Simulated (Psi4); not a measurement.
Excited-state calculation, with input and output: BH2F (part 1 of 2)

System: BH2F, SMILES [H]B([H])F.
Method: EOM-CCSD/6-311++G**, RHF (Psi4 1.11).

The geometry comes from this level: GFN2-xTB.

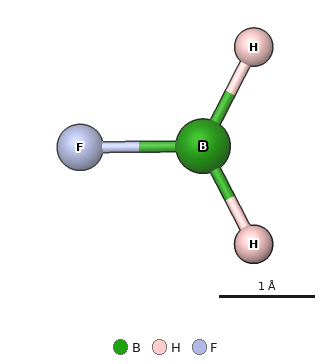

The structure as given in the input (ball-and-stick view, seen on its broad side).

**The input (job.in)**
```
memory 1600 mb

molecule system {
  0 1
  B      0.029990     0.049200     0.000600
  H      1.198420    -0.033970     0.015630
  H     -0.578270     1.050180    -0.019450
  F     -0.650140    -1.065400     0.003230
  symmetry c1
}

set basis 6-311++G**
set reference rhf
set scf_type pk
set freeze_core true
set roots_per_irrep [3]
set print 2

energy("eom-ccsd")
```

Run on 1 thread of Intel Xeon (Granite Rapids), 192 GiB of memory available, shared host.

Run as:
```bash
psi4 job.in job.out -n 1
```

**Output**
```
Psi4 1.11 release

   => Loading Basis Set <=

    Name: 6-311++G**
    Role: ORBITAL
    Keyword: BASIS

         ---------------------------------------------------------
                                   SCF
                              RHF Reference
                        1 Threads,   1525 MiB Core
         ---------------------------------------------------------

  ==> Geometry <==

    Molecular point group: c1
    Full point group: C1

    Geometry (in Angstrom), charge = 0, multiplicity = 1:

       Center              X                  Y                   Z               Mass
    ------------   -----------------  -----------------  -----------------  -----------------
         B            0.385869288542     0.632370530943    -0.001402305087    11.009305360000
         H            1.554299288542     0.549200530943     0.013627694913     1.007825032230
         H           -0.222390711458     1.633350530943    -0.021452305087     1.007825032230
         F           -0.294260711458    -0.482229469057     0.001227694913    18.998403162730

  Running in c1 symmetry.

  Rotational constants: A =      7.72019  B =      1.09471  C =      0.95876 [cm^-1]
  Rotational constants: A = 231445.53215  B =  32818.45418  C =  28742.80095 [MHz]
  Nuclear repulsion =   27.508348170859016

  Charge       = 0
  Multiplicity = 1
  Electrons    = 16
  Nalpha       = 8
  Nbeta        = 8

  ==> Algorithm <==

  SCF Algorithm Type is PK.
  DIIS enabled.
  MOM disabled.
  Fractional occupation disabled.
  Guess Type is SAD.
  Energy threshold   = 1.00e-08
  Density threshold  = 1.00e-08
  Integral threshold = 1.00e-12

  ==> Primary Basis <==

  -AO BASIS SET INFORMATION:
    Name                   = 6-311++G**
    Blend                  = 6-311++G**
    Total number of shells = 30
    Number of primitives   = 52
    Number of AO           = 60
    Number of SO           = 58
    Maximum AM             = 2
    Spherical Harmonics    = TRUE

  -Contraction Scheme:
    Atom   Type   All Primitives // Shells:
   ------ ------ --------------------------
       1     B     12s 6p 1d // 5s 4p 1d
       2     H     6s 1p // 4s 1p
       3     H     6s 1p // 4s 1p
       4     F     12s 6p 1d // 5s 4p 1d

  ==> Integral Setup <==

  Using in-core PK algorithm.
   Calculation information:
      Number of atoms:                   4
      Number of AO shells:              30
      Number of primitives:             52
      Number of atomic orbitals:        60
      Number of basis functions:        58

      Integral cutoff                 1.00e-12
      Number of threads:                 1

  Performing in-core PK
  Using 2929232 doubles for integral storage.
  We computed 108306 shell quartets total.
  Whereas there are 108345 unique shell quartets.

  ==> DiskJK: Disk-Based J/K Matrices <==

    J tasked:                  Yes
    K tasked:                  Yes
    wK tasked:                  No
    Memory [MiB]:             1144
    Schwarz Cutoff:          1E-12

  Minimum eigenvalue in the overlap matrix is 1.5430371424E-03.
  Reciprocal condition number of the overlap matrix is 2.2077298151E-04.
    Using symmetric orthogonalization.

  ==> Pre-Iterations <==

  SCF Guess: Superposition of Atomic Densities via on-the-fly atomic UHF (no occupation information).

   -------------------------
    Irrep   Nso     Nmo
   -------------------------
     A         58      58
   -------------------------
    Total      58      58
   -------------------------

  ==> Iterations <==

                        Total Energy        Delta E     RMS |[F,P]|

   @RHF iter SAD:  -124.53532122591807   -1.24535e+02   0.00000e+00
   @RHF iter   1:  -125.33399520275184   -7.98674e-01   4.53450e-03 DIIS/ADIIS
   @RHF iter   2:  -125.34994709235531   -1.59519e-02   2.93032e-03 DIIS/ADIIS
   @RHF iter   3:  -125.35756688422688   -7.61979e-03   2.66076e-04 DIIS/ADIIS
   @RHF iter   4:  -125.35774525061466   -1.78366e-04   2.94270e-05 DIIS
   @RHF iter   5:  -125.35774849622346   -3.24561e-06   6.82109e-06 DIIS
   @RHF iter   6:  -125.35774869588151   -1.99658e-07   1.67922e-06 DIIS
   @RHF iter   7:  -125.35774870699484   -1.11133e-08   4.21955e-07 DIIS
   @RHF iter   8:  -125.35774870767733   -6.82491e-10   6.56588e-08 DIIS
   @RHF iter   9:  -125.35774870769154   -1.42109e-11   9.02938e-09 DIIS
  Energy and wave function converged.

  ==> Post-Iterations <==

    Orbital Energies [Eh]
    ---------------------

    Doubly Occupied:

       1A    -26.309944     2A     -7.664528     3A     -1.626606
       4A     -0.799904     5A     -0.712272     6A     -0.678162
       7A     -0.633539     8A     -0.492425

    Virtual:

       9A      0.051672    10A      0.066605    11A      0.075275
      12A      0.078993    13A      0.106575    14A      0.113805
      15A      0.144762    16A      0.274433    17A      0.300792
      18A      0.343690    19A      0.346873    20A      0.353970
      21A      0.400134    22A      0.455095    23A      0.503020
      24A      0.531856    25A      0.538088    26A      0.735208
      27A      0.779352    28A      0.788142    29A      0.945000
      30A      1.141572    31A      1.265074    32A      1.308165
      33A      1.384472    34A      1.584824    35A      1.612291
      36A      1.648058    37A      1.857836    38A      1.916237
      39A      2.014729    40A      2.092705    41A      2.133464
      42A      2.253387    43A      2.271535    44A      2.417258
      45A      2.870358    46A      2.877063    47A      2.971903
      48A      2.997360    49A      4.227372    50A      4.291654
      51A      4.425069    52A      4.588961    53A      4.917204
      54A      6.904577    55A      6.942049    56A      7.096814
      57A     15.459880    58A     68.746171

    Final Occupation by Irrep:
              A
    DOCC [     8 ]
    NA   [     8 ]
    NB   [     8 ]

  @RHF Final Energy:  -125.35774870769154

   => Energetics <=

    Nuclear Repulsion Energy =             27.5083481708590156
    One-Electron Energy =                -227.8974368995100974
    Two-Electron Energy =                  75.0313400209595329
    Total Energy =                       -125.3577487076915418

Computation Completed

Properties will be evaluated at   0.000000,   0.000000,   0.000000 [a0]

Properties computed using the SCF density matrix

 Multipole Moments:

 ------------------------------------------------------------------------------------
     Multipole            Electronic (a.u.)      Nuclear  (a.u.)        Total (a.u.)
 ------------------------------------------------------------------------------------

 L = 1.  Multiply by 2.5417464519 to convert [e a0] to [Debye]
 Dipole X            :         -0.9331361            1.1582294            0.2250933
 Dipole Y            :         -1.5289454            1.8979247            0.3689792
 Dipole Z            :          0.0072852           -0.0071562            0.0001290
 Magnitude           :                                                    0.4322184

 ------------------------------------------------------------------------------------

	total time  =          1 seconds =       0.02 minutes
 MINTS: Wrapper to libmints.

   Calculation information:
      Number of threads:                 1
      Number of atoms:                   4
      Number of AO shells:              30
      Number of SO shells:              30
      Number of primitives:             52
      Number of atomic orbitals:        60
      Number of basis functions:        58

      Number of irreps:                  1
      Integral cutoff                 1.00e-12
      Number of functions per irrep: [  58 ]

 OEINTS: Overlap, kinetic, potential, dipole, and quadrupole integrals
         stored in file 35.

      Computing two-electron integrals...done
      Computed 1407776 non-zero two-electron integrals.
        Stored in file 33.

	Wfn Parameters:
	--------------------
	Wavefunction         = CCSD
	Number of irreps     = 1
	Number of MOs        = 58
	Number of active MOs = 56
	AO-Basis             = NONE
	Semicanonical        = false
	Reference            = RHF
	Print Level          = 2

	IRREP	# MOs	# FZDC	# DOCC	# SOCC	# VIRT	# FZVR
	-----	-----	------	------	------	------	------
	 A	   58	    2	    6	    0	    50	    0
	Transforming integrals...
	IWL integrals will be deleted.
	(OO|OO)...
	Presorting SO-basis two-electron integrals.
	Sorting File: SO Ints (nn|nn) nbuckets = 1
	Constructing frozen core operators
	Starting first half-transformation.
	h = 0; memfree         = 199996600
	h = 0; rows_per_bucket = 1711
	h = 0; rows_left       = 0
	h = 0; nbuckets        = 1
	Sorting half-transformed integrals.
	First half integral transformation complete.
	Starting second half-transformation.
	h = 0; memfree         = 199996600
	h = 0; rows_per_bucket = 21
	h = 0; rows_left       = 0
	h = 0; nbuckets        = 1
	Two-electron integral transformation complete.
	(OO|OV)...
	Starting second half-transformation.
	h = 0; memfree         = 199996336
	h = 0; rows_per_bucket = 21
	h = 0; rows_left       = 0
	h = 0; nbuckets        = 1
	Two-electron integral transformation complete.
	(OO|VV)...
	Starting second half-transformation.
	h = 0; memfree         = 199994136
	h = 0; rows_per_bucket = 21
	h = 0; rows_left       = 0
	h = 0; nbuckets        = 1
	Two-electron integral transformation complete.
	(OV|OO)...
	Starting first half-transformation.
	h = 0; memfree         = 199996336
	h = 0; rows_per_bucket = 1711
	h = 0; rows_left       = 0
	h = 0; nbuckets        = 1
	Sorting half-transformed integrals.
	First half integral transformation complete.
	Starting second half-transformation.
	h = 0; memfree         = 199996600
	h = 0; rows_per_bucket = 300
	h = 0; rows_left       = 0
	h = 0; nbuckets        = 1
	Two-electron integral transformation complete.
	(OV|OV)...
	Starting second half-transformation.
	h = 0; memfree         = 199996336
	h = 0; rows_per_bucket = 300
	h = 0; rows_left       = 0
	h = 0; nbuckets        = 1
	Two-electron integral transformation complete.
	(OV|VV)...
	Starting second half-transformation.
	h = 0; memfree         = 199994136
	h = 0; rows_per_bucket = 300
	h = 0; rows_left       = 0
	h = 0; nbuckets        = 1
	Two-electron integral transformation complete.
	(VV|OO)...
	Starting first half-transformation.
	h = 0; memfree         = 199994136
	h = 0; rows_per_bucket = 1711
	h = 0; rows_left       = 0
	h = 0; nbuckets        = 1
	Sorting half-transformed integrals.
	First half integral transformation complete.
	Starting second half-transformation.
	h = 0; memfree         = 199996600
	h = 0; rows_per_bucket = 1275
	h = 0; rows_left       = 0
	h = 0; nbuckets        = 1
	Two-electron integral transformation complete.
	(VV|OV)...
	Starting second half-transformation.
	h = 0; memfree         = 199996336
	h = 0; rows_per_bucket = 1275
	h = 0; rows_left       = 0
	h = 0; nbuckets        = 1
	Two-electron integral transformation complete.
	(VV|VV)...
	Starting second half-transformation.
	h = 0; memfree         = 199994136
	h = 0; rows_per_bucket = 1275
	h = 0; rows_left       = 0
	h = 0; nbuckets        = 1
	Two-electron integral transformation complete.
	Frozen core energy     =   -109.99525785875718

	Size of irrep 0 of <ab|cd> integrals:      6.250 (MW) /     50.000 (MB)
	Total:                                     6.250 (MW) /     50.000 (MB)

	Size of irrep 0 of <ia|bc> integrals:      0.750 (MW) /      6.000 (MB)
	Total:                                     0.750 (MW) /      6.000 (MB)

	Size of irrep 0 of tijab amplitudes:       0.090 (MW) /      0.720 (MB)
	Total:                                     0.090 (MW) /      0.720 (MB)

	Nuclear Rep. energy          =     27.50834817085902
	SCF energy                   =   -125.35774870769154
	One-electron energy          =    -75.85586561759028
	Two-electron energy          =     32.98502659779720
	Reference energy             =   -125.35774870769126

	total time  =          0 seconds =       0.00 minutes
            **************************
            *                        *
            *        CCENERGY        *
            *                        *
            **************************

    Nuclear Rep. energy (wfn)     =   27.508348170859016
    SCF energy          (wfn)     = -125.357748707691542
    Reference energy    (file100) = -125.357748707691258

    Input parameters:
    -----------------
    Wave function   =     CCSD
    Reference wfn   =     RHF
    Brueckner       =     No
    Memory (Mbytes) =     1600.0
    Maxiter         =     50
    R_Convergence   =     1.0e-07
    E_Convergence   =     1.0e-06
    Restart         =     Yes
    DIIS            =     Yes
    AO Basis        =     NONE
    ABCD            =     NEW
    Cache Level     =     2
    Cache Type      =     LOW
    Print Level     =     2
    Num. of threads =     1
    # Amps to Print =     10
    Print MP2 Amps? =     No
    Analyze T2 Amps =     No
    Print Pair Ener =     No
    Local CC        =     No
    SCS-MP2         =     False
    SCSN-MP2        =     False
    SCS-CCSD        =     False

MP2 correlation energy -0.2995719036880136
                Solving CC Amplitude Equations
                ------------------------------
  Iter             Energy              RMS        T1Diag      D1Diag    New D1Diag    D2Diag
  ----     ---------------------    ---------   ----------  ----------  ----------   --------
     0        -0.299571903688014    0.000e+00    0.000000    0.000000    0.000000    0.104611
     F intermediates...complete
     T1 amplitudes  ...complete
     Wmbej          ...complete
     Z              ...complete
     Wmnij          ...complete
     <ij||ab> -> T2 ...complete
     F -> T2        ...complete
     Wmnij -> T2    ...complete
     <ab||cd> -> T2 ...complete
     Z -> T2        ...complete
     <ia||bc> -> T2 ...complete
     <ij||ka> -> T2 ...complete
     Wmbej -> T2    ...complete
     <ia||jb> -> T2 ...complete
     T2 amplitudes  ...complete
     1        -0.304258987068727    5.474e-02    0.011248    0.030568    0.030568    0.123741
     F intermediates...complete
     T1 amplitudes  ...complete
     Wmbej          ...complete
     Z              ...complete
     Wmnij          ...complete
     <ij||ab> -> T2 ...complete
     F -> T2        ...complete
     Wmnij -> T2    ...complete
     <ab||cd> -> T2 ...complete
     Z -> T2        ...complete
     <ia||bc> -> T2 ...complete
     <ij||ka> -> T2 ...complete
     Wmbej -> T2    ...complete
     <ia||jb> -> T2 ...complete
     T2 amplitudes  ...complete
     2        -0.312558915685646    1.807e-02    0.011110    0.030969    0.030969    0.129651
     F intermediates...complete
     T1 amplitudes  ...complete
     Wmbej          ...complete
     Z              ...complete
     Wmnij          ...complete
     <ij||ab> -> T2 ...complete
     F -> T2        ...complete
     Wmnij -> T2    ...complete
     <ab||cd> -> T2 ...complete
     Z -> T2        ...complete
     <ia||bc> -> T2 ...complete
     <ij||ka> -> T2 ...complete
     Wmbej -> T2    ...complete
     <ia||jb> -> T2 ...complete
     T2 amplitudes  ...complete
     3        -0.314655709622505    8.713e-03    0.013426    0.038539    0.038539    0.132794
     F intermediates...complete
     T1 amplitudes  ...complete
     Wmbej          ...complete
     Z              ...complete
     Wmnij          ...complete
     <ij||ab> -> T2 ...complete
     F -> T2        ...complete
     Wmnij -> T2    ...complete
     <ab||cd> -> T2 ...complete
     Z -> T2        ...complete
     <ia||bc> -> T2 ...complete
     <ij||ka> -> T2 ...complete
     Wmbej -> T2    ...complete
     <ia||jb> -> T2 ...complete
     T2 amplitudes  ...complete
     4        -0.314458937091016    2.164e-03    0.013997    0.040783    0.040783    0.132851
     F intermediates...complete
     T1 amplitudes  ...complete
     Wmbej          ...complete
     Z              ...complete
     Wmnij          ...complete
     <ij||ab> -> T2 ...complete
     F -> T2        ...complete
     Wmnij -> T2    ...complete
     <ab||cd> -> T2 ...complete
     Z -> T2        ...complete
     <ia||bc> -> T2 ...complete
     <ij||ka> -> T2 ...complete
     Wmbej -> T2    ...complete
     <ia||jb> -> T2 ...complete
     T2 amplitudes  ...complete
     5        -0.314500591161227    9.754e-04    0.014303    0.042115    0.042115    0.132775
     F intermediates...complete
     T1 amplitudes  ...complete
     Wmbej          ...complete
```

The Psi4 run behind this (4 atoms in its input) took 5.7 s on one thread of Intel Xeon 6975P-C (Granite Rapids). The machine was shared with other jobs.
